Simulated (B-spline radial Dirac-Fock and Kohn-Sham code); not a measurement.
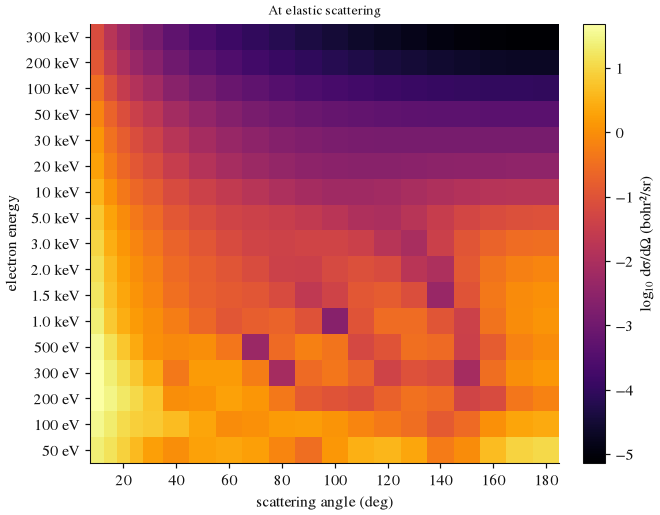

Fig. 1. A map of the differential cross section for elastic electron scattering over angle and energy (one row an energy, not to scale). It refers to the astatine atom. Level of theory: Dirac partial waves in the static Dirac–Fock field with Furness–McCarthy exchange, no polarisation or absorption; calculated with a B-spline radial code.

Summarise the result.

The deepest dip lies at 1.00 keV and 100° (0.0025 bohr²/sr). Marked minima (at least 40 % below the values at larger angles) show at 50 eV (40°, 90° and 140°); 100 eV (60° and 140°); 200 eV (40°, 110° and 150°); 300 eV (40°, 80°, 120° and 150°); 500 eV (70°, 110° and 150°), and at further energies up to 10 keV; above that any minima are shallower. At 90° the cross section goes from 0.30 bohr²/sr at 50 eV to 4.4 × 10⁻⁵ at 300 keV. The model is rough under about 200 eV.
